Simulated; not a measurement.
# C4H12Si2: molecular dynamics, part 2 of 3

Aim: follow the molecule's vibrations and see whether its bonds hold. The start is relaxed first. Runs: 76 steps of 0.5 fs at constant energy, with velocities drawn for 300 K; 99 steps of 0.5 fs under a Langevin thermostat at 700 K; 40 steps of 4 fs under a Langevin thermostat at 2000 K. SMILES of the start: CC1([SiH3])CC[SiH2]1.

UKS revPBE-D4/STO-3G. The steps go on from the part before.

**4. The output, continued: dynamics from the start**

The log, continued, cut to the lines that bear on the results:

```text
md step    37: t =    18.50 fs  T =   144.4 K  F+E_penalty+E_count = -19862.38888463 eV  E_kin = 0.298562 eV  conserved = -19862.09032255 eV  (21 SCF iters, 3 dispersion substeps)
[...]
md step    47: t =    23.50 fs  T =   118.5 K  F+E_penalty+E_count = -19862.33543755 eV  E_kin = 0.245151 eV  conserved = -19862.09028663 eV  (21 SCF iters, 3 dispersion substeps)
[...]
Atom 14 at    -1.388210     2.440915    -0.471240 Å, force    -0.142249     0.377641    -0.261290 eV/Å
Atom 15 at    -2.626769     1.242581     0.063247 Å, force     0.288849     0.130748     0.117229 eV/Å
Atom 16 at     0.584808     2.141566     1.607664 Å, force     0.166914     0.021467    -0.147098 eV/Å
Atom 17 at    -0.781270     0.598370     2.659661 Å, force    -0.184395    -0.133452    -0.257211 eV/Å
Dipole moment:    -0.049880    -0.037994     0.071815 e Å
```

Run time: 8.7 min. Hardware: 1 thread of Arm Neoverse V1, shared host; peak memory 0.14 GiB.

**5. Frames and traces**

The trajectory, every 3 steps (energies from step 0):

```
time (fs)  T (K)  potential energy change (meV/atom)  total energy change (meV/atom)
      0.0    300                                 0.0                            0.00
      1.5    256                                 5.1                            0.09
      3.0    207                                10.8                            0.13
      4.5    202                                11.3                            0.05
      6.0    169                                15.1                            0.07
      7.5    122                                20.6                            0.15
      9.0    141                                18.4                            0.09
     10.5    165                                15.6                            0.04
     12.0    146                                17.9                            0.12
     13.5    154                                16.9                            0.10
     15.0    176                                14.3                            0.04
     16.5    155                                16.7                            0.09
     18.0    139                                18.6                            0.13
     19.5    158                                16.4                            0.05
     21.0    142                                18.2                            0.07
     22.5    111                                21.8                            0.14
     24.0    128                                19.9                            0.08
     25.5    145                                17.9                            0.06
     27.0    137                                18.8                            0.11
     28.5    153                                17.0                            0.10
     30.0    182                                13.6                            0.04
     31.5    173                                14.7                            0.09
     33.0    163                                15.9                            0.11
     34.5    174                                14.6                            0.07
     36.0    171                                14.9                            0.09
     37.5    166                                15.5                            0.10
     38.0    169                                15.1                            0.10
```

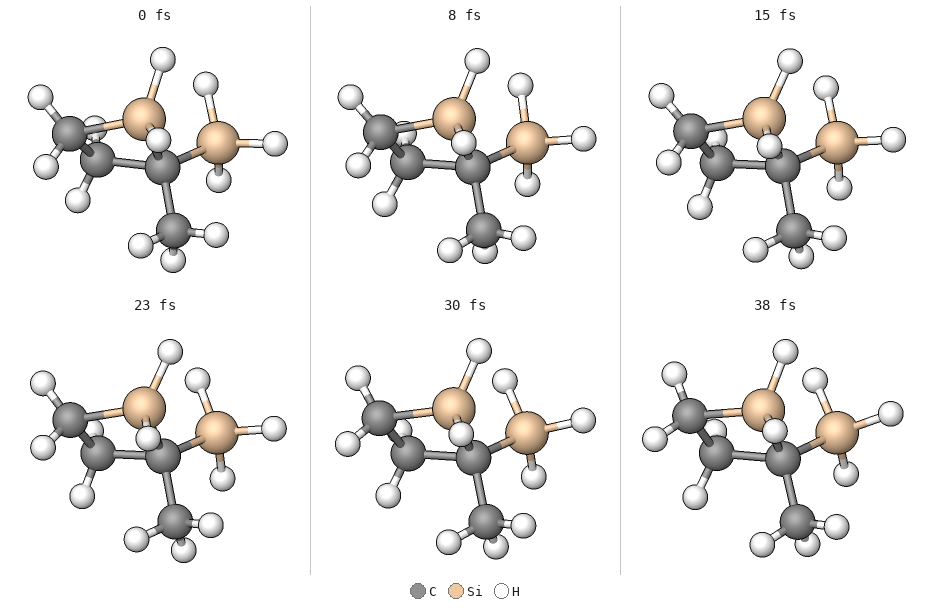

Six frames of the run, seen from a chosen angle. Sticks join atoms within a bonding distance in each frame.

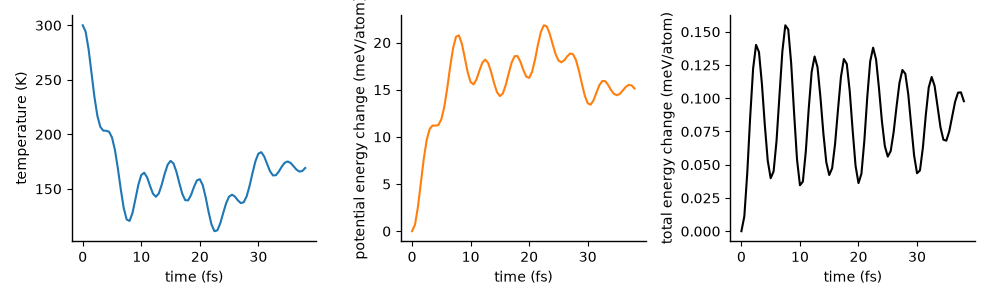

Traces against time; each panel has its own scale.

**6. Frames from the trajectory**

Extended XYZ, with forces in eV/Å:

```xyz
18
time_fs=6.5 T=149 dE=0.3131
C    -0.173   -1.688    0.423    0.554   -0.327   -0.943
C     0.259   -0.253    0.051    0.176    0.559   -0.375
Si    2.043   -0.252   -0.606    0.269    0.010    0.268
C    -0.797    0.331   -1.012   -1.390   -0.150    0.412
C    -1.598    1.292   -0.020   -0.796   -0.754    0.154
Si   -0.286    1.058    1.298    0.010    0.185    0.746
H     0.362   -2.133    1.269    0.549   -0.122    0.241
H     0.040   -2.241   -0.508   -0.085   -0.923    0.226
H    -1.235   -1.816    0.633   -0.810    0.333    0.120
H     2.134   -1.228   -1.688    0.128   -0.049    0.102
H     2.568    1.018   -1.106   -0.481    0.051   -0.040
H     2.951   -0.567    0.493   -0.052   -0.313   -0.093
H    -0.324    0.936   -1.783    0.574    0.416   -0.694
H    -1.482   -0.418   -1.550    0.994    0.594    0.761
H    -1.871    2.290   -0.374    0.108    0.402   -0.433
H    -2.547    0.790    0.282    0.254    0.193   -0.038
H     0.625    2.160    1.617   -0.019   -0.030   -0.302
H    -0.776    0.568    2.588    0.017   -0.076   -0.112
18
time_fs=12.5 T=143 dE=0.3276
C    -0.161   -1.696    0.395   -0.196   -1.334   -0.152
C     0.257   -0.236    0.069    0.386   -0.317   -1.042
Si    2.037   -0.247   -0.610   -0.014   -0.294    0.332
C    -0.818    0.306   -1.007    1.840    2.317    0.373
C    -1.577    1.305   -0.031   -0.328    0.733   -0.599
Si   -0.287    1.066    1.311   -0.304   -0.104    0.630
H     0.376   -2.159    1.274   -0.532    0.516   -0.311
H     0.132   -2.333   -0.488   -0.362    0.160    0.445
H    -1.294   -1.804    0.505    1.251    0.143    0.236
H     2.104   -1.297   -1.619    0.136    0.018    0.001
H     2.543    0.986   -1.197   -0.325    0.167   -0.010
H     2.937   -0.558    0.493    0.073   -0.140   -0.034
H    -0.298    0.857   -1.863   -0.638   -0.448    0.818
H    -1.442   -0.457   -1.433   -0.828   -1.076   -0.551
H    -1.822    2.315   -0.452    0.152   -0.531    0.162
H    -2.503    0.830    0.312   -0.531    0.008   -0.037
H     0.635    2.123    1.698    0.119    0.157   -0.223
H    -0.866    0.529    2.544    0.099    0.027   -0.039
18
time_fs=19.0 T=152 dE=0.3079
C    -0.139   -1.729    0.357    0.593    1.182    0.965
C     0.267   -0.228    0.058    0.256   -0.972   -0.675
Si    2.031   -0.245   -0.609    0.045   -0.373   -0.003
C    -0.819    0.310   -0.986   -0.128   -1.109    0.292
C    -1.569    1.326   -0.052   -0.304    0.140    0.172
Si   -0.291    1.073    1.332   -0.324   -0.412   -0.385
H     0.305   -2.079    1.293    0.291   -0.232    0.587
H     0.142   -2.450   -0.408    0.258   -0.207   -0.835
H    -1.213   -1.762    0.474   -1.114   -0.272    0.210
H     2.121   -1.359   -1.546    0.059    0.157   -0.170
H     2.398    0.998   -1.290    0.036   -0.091    0.207
H     2.947   -0.589    0.475    0.092    0.306   -0.033
H    -0.360    0.758   -1.877    0.061    0.479   -0.332
H    -1.444   -0.564   -1.337    0.156    0.828    0.059
H    -1.741    2.298   -0.536   -0.044    0.357    0.091
H    -2.544    0.920    0.294    0.018    0.118   -0.283
H     0.669    2.119    1.699   -0.138   -0.048   -0.061
H    -0.934    0.489    2.506    0.188    0.148    0.193
18
time_fs=25.5 T=145 dE=0.3223
C    -0.114   -1.746    0.351   -0.612    0.153    1.013
C     0.283   -0.249    0.027   -0.639   -0.387    0.820
Si    2.026   -0.248   -0.609    0.451   -0.248   -0.415
C    -0.811    0.303   -0.963   -1.332   -0.657   -0.574
C    -1.570    1.358   -0.071   -0.044   -0.015    0.657
Si   -0.301    1.074    1.348   -0.441   -0.980   -1.254
H     0.273   -2.033    1.358    0.406   -0.323   -0.476
H     0.176   -2.497   -0.442    0.003    0.618    0.605
H    -1.223   -1.806    0.485    0.234   -0.060   -0.264
H     2.165   -1.365   -1.536    0.038    0.114   -0.153
H     2.266    0.998   -1.317    0.296    0.103    0.069
H     2.993   -0.514    0.450    0.018    0.298    0.060
H    -0.447    0.765   -1.891    0.439    0.206   -0.333
H    -1.499   -0.539   -1.280    0.463    0.686    0.076
H    -1.657    2.341   -0.557    0.181    0.316    0.031
H    -2.610    1.042    0.187    0.393   -0.031   -0.031
H     0.667    2.116    1.676   -0.057    0.079    0.053
H    -0.930    0.502    2.539    0.204    0.128    0.115
18
time_fs=31.5 T=173 dE=0.2648
C    -0.106   -1.748    0.378   -0.268   -0.297    0.404
C     0.281   -0.280    0.020   -1.040    0.605    1.348
Si    2.027   -0.253   -0.613    0.667    0.597   -0.506
C    -0.825    0.297   -0.959    0.607    2.171   -1.007
C    -1.567    1.394   -0.075    1.162    0.411    0.143
Si   -0.315    1.062    1.348    0.040   -0.719   -1.088
H     0.372   -2.095    1.324   -0.253    0.118   -0.054
H     0.248   -2.437   -0.408   -0.011   -0.202   -0.274
H    -1.218   -1.879    0.438    0.505    0.059    0.294
H     2.220   -1.333   -1.576    0.056   -0.012    0.073
H     2.235    1.015   -1.308    0.105   -0.060    0.026
H     3.037   -0.348    0.441   -0.166   -0.110   -0.008
H    -0.437    0.794   -1.908   -0.037   -0.606    0.810
H    -1.529   -0.453   -1.266   -0.831   -1.211   -0.526
H    -1.522    2.420   -0.530   -0.047   -0.554    0.247
H    -2.618    1.131    0.091   -0.346   -0.036    0.266
H     0.639    2.133    1.665   -0.129   -0.085   -0.137
H    -0.857    0.558    2.608   -0.014   -0.067   -0.011
18
time_fs=38.0 T=169 dE=0.2724
C    -0.094   -1.762    0.412    0.929   -0.141   -0.712
C     0.248   -0.295    0.051   -0.161    0.777    0.204
Si    2.036   -0.251   -0.624   -0.215    0.983    0.086
C    -0.849    0.318   -0.976   -0.751   -1.293    0.550
C    -1.539    1.433   -0.069    0.015   -0.694    0.039
Si   -0.330    1.040    1.334    0.250   -0.387   -0.054
H     0.421   -2.133    1.302    0.117    0.059    0.763
H     0.287   -2.396   -0.401   -0.174   -0.446   -0.374
H    -1.157   -1.946    0.489   -1.056   -0.101    0.346
H     2.298   -1.305   -1.597   -0.019   -0.130    0.173
H     2.239    1.022   -1.297   -0.087    0.049   -0.185
H     3.034   -0.212    0.437   -0.028   -0.426    0.110
H    -0.359    0.732   -1.857    0.187    0.426   -0.758
H    -1.593   -0.483   -1.325    0.864    0.928    0.361
H    -1.388    2.441   -0.471   -0.142    0.378   -0.261
H    -2.627    1.243    0.063    0.289    0.131    0.117
H     0.585    2.142    1.608    0.167    0.021   -0.147
H    -0.781    0.598    2.660   -0.184   -0.134   -0.257
```

Reading of run 1. The temperature starts at 300 K and averages 154 K in the second half, where it ranges from 111 to 184 K; a mean near half the start is what vibrations about a minimum give, since they share energy equally between motion and strain. The total energy strays from its start by at most 0.15 meV/atom, 0.8 % of the mean kinetic energy, which is good for a step of 0.5 fs. The bonding pattern survives the run.

**7. Run 2**

99 steps of 0.5 fs under a Langevin thermostat at 700 K, from the relaxed start.

The input, input.yaml:

```yaml
crystal:
  periodic: [false, false, false]
  atoms:
    - { symbol: C, position_ang: [-0.18103, -1.696783, 0.434657] }
    - { symbol: C, position_ang: [0.266152, -0.25724, 0.017925] }
    - { symbol: Si, position_ang: [2.051927, -0.25879, -0.599422] }
    - { symbol: C, position_ang: [-0.786335, 0.381508, -1.007628] }
    - { symbol: C, position_ang: [-1.639605, 1.270193, -0.010225] }
    - { symbol: Si, position_ang: [-0.285051, 1.052737, 1.291497] }
    - { symbol: H, position_ang: [0.44574, -2.090634, 1.261439] }
    - { symbol: H, position_ang: [-0.09917, -2.404609, -0.417046] }
    - { symbol: H, position_ang: [-1.236455, -1.710487, 0.777174] }
    - { symbol: H, position_ang: [2.211107, -1.167179, -1.729111] }
    - { symbol: H, position_ang: [2.433122, 1.0825, -1.023134] }
    - { symbol: H, position_ang: [2.953229, -0.681968, 0.465408] }
    - { symbol: H, position_ang: [-0.27743, 1.028417, -1.754348] }
    - { symbol: H, position_ang: [-1.375042, -0.376568, -1.56727] }
    - { symbol: H, position_ang: [-1.862656, 2.28444, -0.390337] }
    - { symbol: H, position_ang: [-2.59417, 0.777348, 0.25417] }
    - { symbol: H, position_ang: [0.612511, 2.196379, 1.429276] }
    - { symbol: H, position_ang: [-0.674343, 0.582037, 2.618774] }
magnetization:
  spin_polarized: true
basis:
  gaussian: { orbitals: STO-3G }
hamiltonian:
  xc: revpbe
  dispersion: d4
md:
  timestep: 0.5
  n_steps: 99
  ensemble: nvt_langevin
  temperature: 700.0
  initial_velocities: maxwell_boltzmann
  seed: 379275
  friction: 0.01
```

The run is started by

```sh
> dft run input.yaml --threads 1 --pin off --max-ram 2048MiB --backend cpu --events-out ev --progress --plain --runs-dir out
```

Standard output, cut to the lines that bear on the results:

```text
Warning: RAYON_NUM_THREADS=1 ignored (pool sized by the plan → 1); use --threads N
[...]
[... 1 set-up line as earlier in the session ...]
[...]
718 factors; integrals over basis functions are off by at most 1.2e-5 eV
[...]
mean field -19861.26315466 eV, -729.8879584859 hartree, gradient 1.6e-5 eV, S^2 0.000000; 0 other end points of the search recorded, 0 dependent functions left out
[...]
reference -19861.26318943 eV, -729.8879597638 hartree; 32, 32 occupied and 18, 18 virtual orbitals, 718 factors
[...]
md step    36: t =    18.00 fs  T =   384.6 K  F+E_penalty+E_count = -19861.58269480 eV  E_kin = 0.894761 eV  (26 SCF iters, 3 dispersion substeps)
[...]
md step    46: t =    23.00 fs  T =   510.1 K  F+E_penalty+E_count = -19861.64279127 eV  E_kin = 1.186916 eV  (27 SCF iters, 3 dispersion substeps)
md step    47: t =    23.50 fs  T =   475.8 K  F+E_penalty+E_count = -19861.60139200 eV  E_kin = 1.107091 eV  (27 SCF iters, 3 dispersion substeps)
```

**8. The output, continued: dynamics from the start**

The log, continued, cut to the lines that bear on the results:

```text
md step    48: t =    24.00 fs  T =   465.9 K  F+E_penalty+E_count = -19861.56575636 eV  E_kin = 1.084021 eV  (26 SCF iters, 3 dispersion substeps)
[...]
md step    61: t =    30.50 fs  T =   596.4 K  F+E_penalty+E_count = -19861.72899826 eV  E_kin = 1.387571 eV  (26 SCF iters, 3 dispersion substeps)
[...]
Atom 14 at    -2.024560     2.151759    -0.060854 Å, force    -0.560716     0.740672    -0.868336 eV/Å
Atom 15 at    -2.462380     0.472887     0.360443 Å, force     0.265522     0.218933     0.496525 eV/Å
Atom 16 at     1.039290     2.211704     1.596158 Å, force    -1.928963    -0.841232    -0.518943 eV/Å
Atom 17 at    -0.571879     0.960650     2.917522 Å, force     0.275261    -0.198174    -0.864168 eV/Å
Dipole moment:    -0.026947     0.101890     0.091410 e Å
```

It took 12 min on 1 thread of Arm Neoverse V1, shared host; peak memory 0.14 GiB.

**9. The trajectory**

One step in 8; energies are changes from step 0:

```
time (fs)  T (K)  potential energy change (meV/atom)
      0.0    661                                 0.0
      4.0    409                                38.6
      8.0    252                                64.2
     12.0    375                                52.4
     16.0    419                                60.0
     20.0    425                                60.2
     24.0    466                                63.7
     28.0    484                                65.0
     32.0    668                                46.6
     36.0    616                                62.8
     40.0    627                                60.5
     44.0    495                                74.6
     48.0    379                                84.0
     49.5    447                                70.4
```

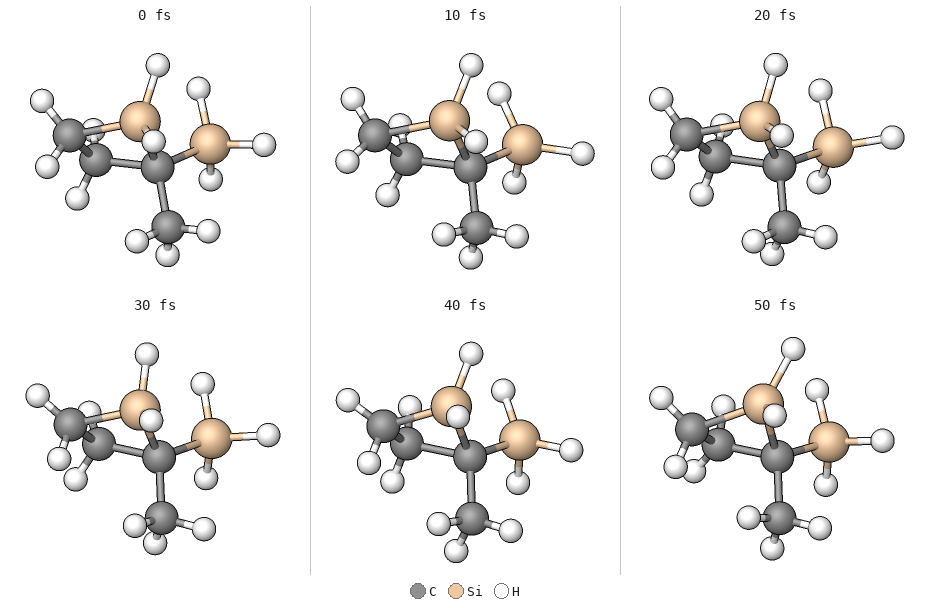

Six frames of the run, seen from a chosen angle. Sticks join atoms within a bonding distance in each frame.

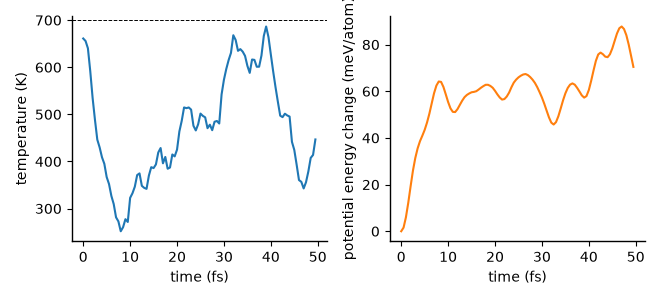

Traces against time; each panel has its own scale. The dashed line is the set temperature.

(Part 2 of 3 ends here.)
